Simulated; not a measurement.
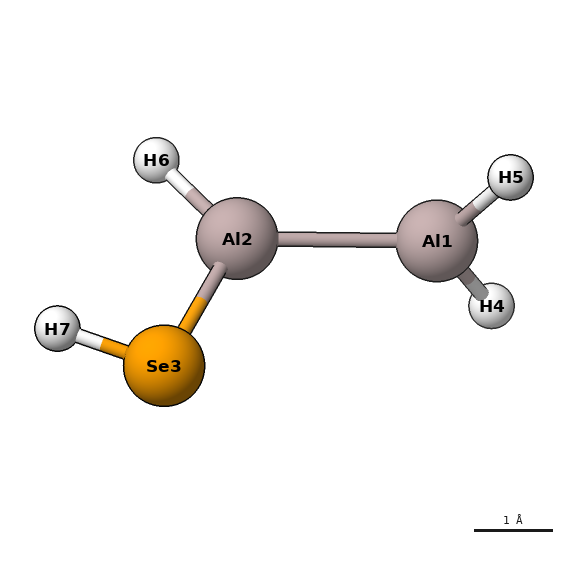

The view is orthographic, and the bar gives the scale. Computed geometry: PBE0-D4/def2-TZVP optimisation. No frequency run is at hand to confirm it as a minimum.

Give an XYZ file in the frame of the picture: x to the right, y up, z towards the viewer, origin at the mean of the atomic positions.

```xyz
7
Al2H4Se
Al   1.85   0.24  -0.40
Al  -0.72   0.27  -0.13
Se  -1.66  -1.37   1.24
H    2.55  -0.60  -1.55
H    2.79   1.06   0.59
H   -1.76   1.28  -0.78
H   -3.04  -0.89   1.03
```

Timing: the PBE0-D4/def2-TZVP relaxation behind this (7 atoms in its input) took 1.9 min of wall time on 2 threads of Arm Neoverse V1. The host was shared with other jobs. The program was a development build.
